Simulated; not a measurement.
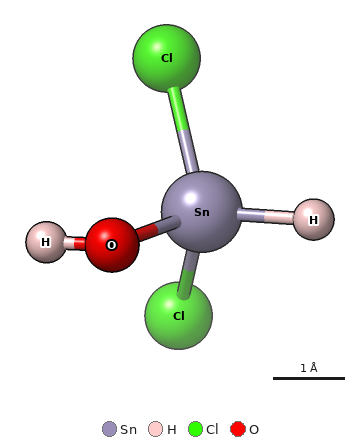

Figure 1. The structure as given in the input (ball-and-stick view, seen at a tilt). Sticks mark near contacts.

## Molecular dynamics of SnH$_{2}$Cl$_{2}$O (part 1 of 4)

System: SnH$_{2}$Cl$_{2}$O.
Method: RKS B3LYP/def2-SVP.

It belongs to a series of runs on one base structure; here: dynamics from the start.

The program's output
```
Engine: dft, aarch64-unknown-linux-gnu
Functional definition: B3LYP
  parameter a0 = 0.2
  parameter ax = 0.72
  parameter ac = 0.81
  exchange = (1 - a0 - ax)*slater_x + ax*b88_x + a0*exact_x
  correlation = (1 - ac)*vwn_rpa_c + ac*lyp_c
954 factors; integrals over basis functions are off by at most 3.2e-4 eV
mean field evaluation 1: about -32946.0623 eV, gradient 5.5e1 eV
mean field evaluation 2: about -32905.7256 eV, gradient 1.4e2 eV
mean field evaluation 4: about -32951.6835 eV, gradient 9.8e0 eV
mean field evaluation 8: about -32951.9572 eV, gradient 4.2e-1 eV
mean field evaluation 16: about -32951.9577 eV, gradient 2.6e-5 eV
mean field -32951.95771160 eV, -1210.9621102622 hartree, gradient 2.6e-5 eV, S^2 0.000000; 0 other end points of the search recorded, 0 dependent functions left out
the calculation of the forces begins
reference -32951.95795201 eV, -1210.9621190972 hartree; 33, 33 occupied and 53, 53 virtual orbitals, 954 factors
md step     0: t =     0.00 fs  T =   300.0 K  F+E_penalty+E_count = -32951.95771160 eV  E_kin = 0.155112 eV  conserved = -32951.80259960 eV  (27 SCF iters)
these checks for a lower state are left out or cut short: starts, cluster_reference, orbital_swaps, neighbouring_geometries, increment
954 factors; integrals over basis functions are off by at most 3.2e-4 eV
mean field -32951.95768387 eV, -1210.9621092432 hartree, gradient 1.3e-5 eV, S^2 0.000000; 0 other end points of the search recorded, 0 dependent functions left out
the calculation of the forces begins
reference -32951.95792429 eV, -1210.9621180784 hartree; 33, 33 occupied and 53, 53 virtual orbitals, 954 factors
md step     1: t =     0.25 fs  T =   299.9 K  F+E_penalty+E_count = -32951.95768387 eV  E_kin = 0.155085 eV  conserved = -32951.80259930 eV  (24 SCF iters)
[... from here on the SCF iterations and repeated set-up lines of each step are left out, up to the last step ...]
md step     2: t =     0.50 fs  T =   299.8 K  F+E_penalty+E_count = -32951.95760632 eV  E_kin = 0.155007 eV  conserved = -32951.80259904 eV  (24 SCF iters)
md step     3: t =     0.75 fs  T =   299.6 K  F+E_penalty+E_count = -32951.95748221 eV  E_kin = 0.154883 eV  conserved = -32951.80259886 eV  (24 SCF iters)
md step     4: t =     1.00 fs  T =   299.2 K  F+E_penalty+E_count = -32951.95731399 eV  E_kin = 0.154715 eV  conserved = -32951.80259876 eV  (24 SCF iters)
md step     5: t =     1.25 fs  T =   298.8 K  F+E_penalty+E_count = -32951.95710304 eV  E_kin = 0.154504 eV  conserved = -32951.80259876 eV  (24 SCF iters)
md step     6: t =     1.50 fs  T =   298.3 K  F+E_penalty+E_count = -32951.95684974 eV  E_kin = 0.154251 eV  conserved = -32951.80259883 eV  (24 SCF iters)
md step     7: t =     1.75 fs  T =   297.8 K  F+E_penalty+E_count = -32951.95655361 eV  E_kin = 0.153955 eV  conserved = -32951.80259895 eV  (24 SCF iters)
md step     8: t =     2.00 fs  T =   297.1 K  F+E_penalty+E_count = -32951.95621371 eV  E_kin = 0.153615 eV  conserved = -32951.80259909 eV  (24 SCF iters)
md step     9: t =     2.25 fs  T =   296.4 K  F+E_penalty+E_count = -32951.95582914 eV  E_kin = 0.153230 eV  conserved = -32951.80259920 eV  (24 SCF iters)
md step    10: t =     2.50 fs  T =   295.5 K  F+E_penalty+E_count = -32951.95539956 eV  E_kin = 0.152800 eV  conserved = -32951.80259927 eV  (23 SCF iters)
md step    11: t =     2.75 fs  T =   294.6 K  F+E_penalty+E_count = -32951.95492567 eV  E_kin = 0.152326 eV  conserved = -32951.80259925 eV  (24 SCF iters)
md step    12: t =     3.00 fs  T =   293.6 K  F+E_penalty+E_count = -32951.95440953 eV  E_kin = 0.151810 eV  conserved = -32951.80259914 eV  (24 SCF iters)
md step    13: t =     3.25 fs  T =   292.5 K  F+E_penalty+E_count = -32951.95385481 eV  E_kin = 0.151256 eV  conserved = -32951.80259892 eV  (24 SCF iters)
md step    14: t =     3.50 fs  T =   291.4 K  F+E_penalty+E_count = -32951.95326669 eV  E_kin = 0.150668 eV  conserved = -32951.80259863 eV  (24 SCF iters)
md step    15: t =     3.75 fs  T =   290.2 K  F+E_penalty+E_count = -32951.95265163 eV  E_kin = 0.150053 eV  conserved = -32951.80259827 eV  (24 SCF iters)
md step    16: t =     4.00 fs  T =   289.0 K  F+E_penalty+E_count = -32951.95201695 eV  E_kin = 0.149419 eV  conserved = -32951.80259788 eV  (24 SCF iters)
md step    17: t =     4.25 fs  T =   287.7 K  F+E_penalty+E_count = -32951.95137022 eV  E_kin = 0.148773 eV  conserved = -32951.80259750 eV  (24 SCF iters)
md step    18: t =     4.50 fs  T =   286.5 K  F+E_penalty+E_count = -32951.95071865 eV  E_kin = 0.148121 eV  conserved = -32951.80259717 eV  (24 SCF iters)
md step    19: t =     4.75 fs  T =   285.2 K  F+E_penalty+E_count = -32951.95006837 eV  E_kin = 0.147471 eV  conserved = -32951.80259693 eV  (24 SCF iters)
md step    20: t =     5.00 fs  T =   284.0 K  F+E_penalty+E_count = -32951.94942391 eV  E_kin = 0.146827 eV  conserved = -32951.80259679 eV  (24 SCF iters)
md step    21: t =     5.25 fs  T =   282.7 K  F+E_penalty+E_count = -32951.94878776 eV  E_kin = 0.146191 eV  conserved = -32951.80259678 eV  (24 SCF iters)
md step    22: t =     5.50 fs  T =   281.5 K  F+E_penalty+E_count = -32951.94816007 eV  E_kin = 0.145563 eV  conserved = -32951.80259689 eV  (28 SCF iters)
md step    23: t =     5.75 fs  T =   280.3 K  F+E_penalty+E_count = -32951.94753861 eV  E_kin = 0.144942 eV  conserved = -32951.80259705 eV  (23 SCF iters)
md step    24: t =     6.00 fs  T =   279.1 K  F+E_penalty+E_count = -32951.94691925 eV  E_kin = 0.144322 eV  conserved = -32951.80259736 eV  (24 SCF iters)
md step    25: t =     6.25 fs  T =   277.9 K  F+E_penalty+E_count = -32951.94629593 eV  E_kin = 0.143698 eV  conserved = -32951.80259772 eV  (23 SCF iters)
md step    26: t =     6.50 fs  T =   276.7 K  F+E_penalty+E_count = -32951.94566157 eV  E_kin = 0.143063 eV  conserved = -32951.80259810 eV  (23 SCF iters)
md step    27: t =     6.75 fs  T =   275.4 K  F+E_penalty+E_count = -32951.94500859 eV  E_kin = 0.142410 eV  conserved = -32951.80259843 eV  (23 SCF iters)
md step    28: t =     7.00 fs  T =   274.1 K  F+E_penalty+E_count = -32951.94432985 eV  E_kin = 0.141731 eV  conserved = -32951.80259870 eV  (23 SCF iters)
md step    29: t =     7.25 fs  T =   272.7 K  F+E_penalty+E_count = -32951.94361908 eV  E_kin = 0.141020 eV  conserved = -32951.80259888 eV  (22 SCF iters)
md step    30: t =     7.50 fs  T =   271.3 K  F+E_penalty+E_count = -32951.94287178 eV  E_kin = 0.140273 eV  conserved = -32951.80259910 eV  (23 SCF iters)
md step    31: t =     7.75 fs  T =   269.8 K  F+E_penalty+E_count = -32951.94208485 eV  E_kin = 0.139486 eV  conserved = -32951.80259903 eV  (23 SCF iters)
md step    32: t =     8.00 fs  T =   268.2 K  F+E_penalty+E_count = -32951.94125780 eV  E_kin = 0.138659 eV  conserved = -32951.80259882 eV  (22 SCF iters)
md step    33: t =     8.25 fs  T =   266.5 K  F+E_penalty+E_count = -32951.94039202 eV  E_kin = 0.137794 eV  conserved = -32951.80259852 eV  (23 SCF iters)
md step    34: t =     8.50 fs  T =   264.8 K  F+E_penalty+E_count = -32951.93949056 eV  E_kin = 0.136892 eV  conserved = -32951.80259815 eV  (22 SCF iters)
md step    35: t =     8.75 fs  T =   263.0 K  F+E_penalty+E_count = -32951.93855772 eV  E_kin = 0.135960 eV  conserved = -32951.80259776 eV  (23 SCF iters)
md step    36: t =     9.00 fs  T =   261.1 K  F+E_penalty+E_count = -32951.93759843 eV  E_kin = 0.135001 eV  conserved = -32951.80259739 eV  (23 SCF iters)
md step    37: t =     9.25 fs  T =   259.2 K  F+E_penalty+E_count = -32951.93661754 eV  E_kin = 0.134021 eV  conserved = -32951.80259701 eV  (22 SCF iters)
md step    38: t =     9.50 fs  T =   257.3 K  F+E_penalty+E_count = -32951.93561953 eV  E_kin = 0.133023 eV  conserved = -32951.80259677 eV  (22 SCF iters)
md step    39: t =     9.75 fs  T =   255.3 K  F+E_penalty+E_count = -32951.93460772 eV  E_kin = 0.132011 eV  conserved = -32951.80259663 eV  (21 SCF iters)
md step    40: t =    10.00 fs  T =   253.3 K  F+E_penalty+E_count = -32951.93358420 eV  E_kin = 0.130988 eV  conserved = -32951.80259660 eV  (23 SCF iters)
md step    41: t =    10.25 fs  T =   251.3 K  F+E_penalty+E_count = -32951.93254978 eV  E_kin = 0.129953 eV  conserved = -32951.80259666 eV  (23 SCF iters)
md step    42: t =    10.50 fs  T =   249.3 K  F+E_penalty+E_count = -32951.93150423 eV  E_kin = 0.128907 eV  conserved = -32951.80259678 eV  (22 SCF iters)
md step    43: t =    10.75 fs  T =   247.3 K  F+E_penalty+E_count = -32951.93044655 eV  E_kin = 0.127850 eV  conserved = -32951.80259693 eV  (23 SCF iters)
md step    44: t =    11.00 fs  T =   245.2 K  F+E_penalty+E_count = -32951.92937559 eV  E_kin = 0.126779 eV  conserved = -32951.80259706 eV  (22 SCF iters)
md step    45: t =    11.25 fs  T =   243.1 K  F+E_penalty+E_count = -32951.92829049 eV  E_kin = 0.125693 eV  conserved = -32951.80259716 eV  (23 SCF iters)
md step    46: t =    11.50 fs  T =   241.0 K  F+E_penalty+E_count = -32951.92719122 eV  E_kin = 0.124594 eV  conserved = -32951.80259718 eV  (23 SCF iters)
md step    47: t =    11.75 fs  T =   238.8 K  F+E_penalty+E_count = -32951.92607898 eV  E_kin = 0.123482 eV  conserved = -32951.80259712 eV  (27 SCF iters)
md step    48: t =    12.00 fs  T =   236.7 K  F+E_penalty+E_count = -32951.92495638 eV  E_kin = 0.122359 eV  conserved = -32951.80259697 eV  (23 SCF iters)
md step    49: t =    12.25 fs  T =   234.5 K  F+E_penalty+E_count = -32951.92382746 eV  E_kin = 0.121231 eV  conserved = -32951.80259673 eV  (22 SCF iters)
md step    50: t =    12.50 fs  T =   232.3 K  F+E_penalty+E_count = -32951.92269747 eV  E_kin = 0.120101 eV  conserved = -32951.80259644 eV  (23 SCF iters)
md step    51: t =    12.75 fs  T =   230.1 K  F+E_penalty+E_count = -32951.92157249 eV  E_kin = 0.118976 eV  conserved = -32951.80259612 eV  (22 SCF iters)
md step    52: t =    13.00 fs  T =   228.0 K  F+E_penalty+E_count = -32951.92045887 eV  E_kin = 0.117863 eV  conserved = -32951.80259581 eV  (23 SCF iters)
md step    53: t =    13.25 fs  T =   225.8 K  F+E_penalty+E_count = -32951.91936263 eV  E_kin = 0.116767 eV  conserved = -32951.80259554 eV  (23 SCF iters)
md step    54: t =    13.50 fs  T =   223.8 K  F+E_penalty+E_count = -32951.91828883 eV  E_kin = 0.115693 eV  conserved = -32951.80259535 eV  (23 SCF iters)
md step    55: t =    13.75 fs  T =   221.7 K  F+E_penalty+E_count = -32951.91724103 eV  E_kin = 0.114646 eV  conserved = -32951.80259527 eV  (23 SCF iters)
md step    56: t =    14.00 fs  T =   219.8 K  F+E_penalty+E_count = -32951.91622084 eV  E_kin = 0.113626 eV  conserved = -32951.80259531 eV  (22 SCF iters)
md step    57: t =    14.25 fs  T =   217.8 K  F+E_penalty+E_count = -32951.91522756 eV  E_kin = 0.112632 eV  conserved = -32951.80259529 eV  (22 SCF iters)
md step    58: t =    14.50 fs  T =   216.0 K  F+E_penalty+E_count = -32951.91425886 eV  E_kin = 0.111663 eV  conserved = -32951.80259556 eV  (22 SCF iters)
md step    59: t =    14.75 fs  T =   214.1 K  F+E_penalty+E_count = -32951.91330991 eV  E_kin = 0.110714 eV  conserved = -32951.80259591 eV  (23 SCF iters)
md step    60: t =    15.00 fs  T =   212.3 K  F+E_penalty+E_count = -32951.91237449 eV  E_kin = 0.109778 eV  conserved = -32951.80259631 eV  (22 SCF iters)
md step    61: t =    15.25 fs  T =   210.5 K  F+E_penalty+E_count = -32951.91144544 eV  E_kin = 0.108849 eV  conserved = -32951.80259672 eV  (22 SCF iters)
md step    62: t =    15.50 fs  T =   208.7 K  F+E_penalty+E_count = -32951.91051528 eV  E_kin = 0.107918 eV  conserved = -32951.80259709 eV  (23 SCF iters)
md step    63: t =    15.75 fs  T =   206.9 K  F+E_penalty+E_count = -32951.90957696 eV  E_kin = 0.106980 eV  conserved = -32951.80259739 eV  (22 SCF iters)
md step    64: t =    16.00 fs  T =   205.1 K  F+E_penalty+E_count = -32951.90862450 eV  E_kin = 0.106027 eV  conserved = -32951.80259758 eV  (23 SCF iters)
md step    65: t =    16.25 fs  T =   203.2 K  F+E_penalty+E_count = -32951.90765356 eV  E_kin = 0.105056 eV  conserved = -32951.80259764 eV  (23 SCF iters)
md step    66: t =    16.50 fs  T =   201.3 K  F+E_penalty+E_count = -32951.90666183 eV  E_kin = 0.104064 eV  conserved = -32951.80259757 eV  (23 SCF iters)
md step    67: t =    16.75 fs  T =   199.3 K  F+E_penalty+E_count = -32951.90564910 eV  E_kin = 0.103052 eV  conserved = -32951.80259737 eV  (23 SCF iters)
md step    68: t =    17.00 fs  T =   197.3 K  F+E_penalty+E_count = -32951.90461726 eV  E_kin = 0.102020 eV  conserved = -32951.80259707 eV  (23 SCF iters)
md step    69: t =    17.25 fs  T =   195.3 K  F+E_penalty+E_count = -32951.90356993 eV  E_kin = 0.100973 eV  conserved = -32951.80259671 eV  (22 SCF iters)
md step    70: t =    17.50 fs  T =   193.2 K  F+E_penalty+E_count = -32951.90251197 eV  E_kin = 0.099916 eV  conserved = -32951.80259631 eV  (23 SCF iters)
md step    71: t =    17.75 fs  T =   191.2 K  F+E_penalty+E_count = -32951.90144890 eV  E_kin = 0.098853 eV  conserved = -32951.80259592 eV  (26 SCF iters)
md step    72: t =    18.00 fs  T =   189.1 K  F+E_penalty+E_count = -32951.90038619 eV  E_kin = 0.097791 eV  conserved = -32951.80259559 eV  (23 SCF iters)
md step    73: t =    18.25 fs  T =   187.1 K  F+E_penalty+E_count = -32951.89932878 eV  E_kin = 0.096733 eV  conserved = -32951.80259539 eV  (23 SCF iters)
md step    74: t =    18.50 fs  T =   185.1 K  F+E_penalty+E_count = -32951.89828036 eV  E_kin = 0.095685 eV  conserved = -32951.80259524 eV  (22 SCF iters)
md step    75: t =    18.75 fs  T =   183.1 K  F+E_penalty+E_count = -32951.89724338 eV  E_kin = 0.094648 eV  conserved = -32951.80259514 eV  (22 SCF iters)
md step    76: t =    19.00 fs  T =   181.1 K  F+E_penalty+E_count = -32951.89621892 eV  E_kin = 0.093624 eV  conserved = -32951.80259518 eV  (22 SCF iters)
md step    77: t =    19.25 fs  T =   179.1 K  F+E_penalty+E_count = -32951.89520665 eV  E_kin = 0.092611 eV  conserved = -32951.80259530 eV  (22 SCF iters)
md step    78: t =    19.50 fs  T =   177.2 K  F+E_penalty+E_count = -32951.89420537 eV  E_kin = 0.091610 eV  conserved = -32951.80259545 eV  (23 SCF iters)
md step    79: t =    19.75 fs  T =   175.3 K  F+E_penalty+E_count = -32951.89321339 eV  E_kin = 0.090618 eV  conserved = -32951.80259560 eV  (22 SCF iters)
md step    80: t =    20.00 fs  T =   173.4 K  F+E_penalty+E_count = -32951.89222914 eV  E_kin = 0.089633 eV  conserved = -32951.80259573 eV  (23 SCF iters)
md step    81: t =    20.25 fs  T =   171.5 K  F+E_penalty+E_count = -32951.89125158 eV  E_kin = 0.088656 eV  conserved = -32951.80259579 eV  (23 SCF iters)
md step    82: t =    20.50 fs  T =   169.6 K  F+E_penalty+E_count = -32951.89028069 eV  E_kin = 0.087685 eV  conserved = -32951.80259577 eV  (23 SCF iters)
md step    83: t =    20.75 fs  T =   167.7 K  F+E_penalty+E_count = -32951.88931766 eV  E_kin = 0.086722 eV  conserved = -32951.80259567 eV  (24 SCF iters)
md step    84: t =    21.00 fs  T =   165.9 K  F+E_penalty+E_count = -32951.88836498 eV  E_kin = 0.085769 eV  conserved = -32951.80259550 eV  (24 SCF iters)
md step    85: t =    21.25 fs  T =   164.1 K  F+E_penalty+E_count = -32951.88742628 eV  E_kin = 0.084831 eV  conserved = -32951.80259527 eV  (24 SCF iters)
md step    86: t =    21.50 fs  T =   162.3 K  F+E_penalty+E_count = -32951.88650596 eV  E_kin = 0.083911 eV  conserved = -32951.80259502 eV  (23 SCF iters)
md step    87: t =    21.75 fs  T =   160.6 K  F+E_penalty+E_count = -32951.88560876 eV  E_kin = 0.083014 eV  conserved = -32951.80259477 eV  (24 SCF iters)
md step    88: t =    22.00 fs  T =   158.9 K  F+E_penalty+E_count = -32951.88473916 eV  E_kin = 0.082145 eV  conserved = -32951.80259457 eV  (24 SCF iters)
md step    89: t =    22.25 fs  T =   157.3 K  F+E_penalty+E_count = -32951.88390085 eV  E_kin = 0.081306 eV  conserved = -32951.80259445 eV  (22 SCF iters)
md step    90: t =    22.50 fs  T =   155.7 K  F+E_penalty+E_count = -32951.88309614 eV  E_kin = 0.080502 eV  conserved = -32951.80259442 eV  (22 SCF iters)
md step    91: t =    22.75 fs  T =   154.2 K  F+E_penalty+E_count = -32951.88232566 eV  E_kin = 0.079731 eV  conserved = -32951.80259451 eV  (22 SCF iters)
md step    92: t =    23.00 fs  T =   152.8 K  F+E_penalty+E_count = -32951.88158805 eV  E_kin = 0.078993 eV  conserved = -32951.80259472 eV  (21 SCF iters)
md step    93: t =    23.25 fs  T =   151.4 K  F+E_penalty+E_count = -32951.88088002 eV  E_kin = 0.078285 eV  conserved = -32951.80259503 eV  (22 SCF iters)
md step    94: t =    23.50 fs  T =   150.1 K  F+E_penalty+E_count = -32951.88019648 eV  E_kin = 0.077601 eV  conserved = -32951.80259542 eV  (26 SCF iters)
md step    95: t =    23.75 fs  T =   148.8 K  F+E_penalty+E_count = -32951.87953096 eV  E_kin = 0.076935 eV  conserved = -32951.80259585 eV  (21 SCF iters)
md step    96: t =    24.00 fs  T =   147.5 K  F+E_penalty+E_count = -32951.87887615 eV  E_kin = 0.076280 eV  conserved = -32951.80259629 eV  (21 SCF iters)
md step    97: t =    24.25 fs  T =   146.3 K  F+E_penalty+E_count = -32951.87822454 eV  E_kin = 0.075628 eV  conserved = -32951.80259670 eV  (22 SCF iters)
md step    98: t =    24.50 fs  T =   145.0 K  F+E_penalty+E_count = -32951.87756910 eV  E_kin = 0.074972 eV  conserved = -32951.80259703 eV  (21 SCF iters)
md step    99: t =    24.75 fs  T =   143.7 K  F+E_penalty+E_count = -32951.87690393 eV  E_kin = 0.074307 eV  conserved = -32951.80259726 eV  (22 SCF iters)
these checks for a lower state are left out or cut short: starts, cluster_reference, orbital_swaps, neighbouring_geometries, increment
954 factors; integrals over basis functions are off by at most 3.4e-4 eV
mean field -32951.87622477 eV, -1210.9591156766 hartree, gradient 2.1e-5 eV, S^2 0.000000; 0 other end points of the search recorded, 0 dependent functions left out
the calculation of the forces begins
reference -32951.87646627 eV, -1210.9591245513 hartree; 33, 33 occupied and 53, 53 virtual orbitals, 954 factors
954 factors; integrals over basis functions are off by at most 3.4e-4 eV
mean field evaluation 704: about -32951.8762 eV, gradient 3.1e-3 eV
mean field -32951.87622477 eV, -1210.9591156766 hartree, gradient 2.1e-5 eV, S^2 0.000000; 1 other end points of the search recorded, 0 dependent functions left out
the calculation of the forces begins
reference -32951.87646627 eV, -1210.9591245513 hartree; 33, 33 occupied and 53, 53 virtual orbitals, 954 factors
md step   100: t =    25.00 fs  T =   142.4 K  F+E_penalty+E_count = -32951.87622477 eV  E_kin = 0.073627 eV  conserved = -32951.80259736 eV  (27 SCF iters)
```

Cost: a run of the B3LYP/def2-SVP dynamics calculation behind this (6 atoms in its input) took 7.2 min (wall time) on one thread of Arm Neoverse V2, with a peak memory of 0.18 GiB. Command: `dft run input.yaml --threads 1 --pin off --max-ram 2048MiB --backend cpu --events-out ev --progress --plain --runs-dir out`. The host was shared with other jobs. The program was a development build.
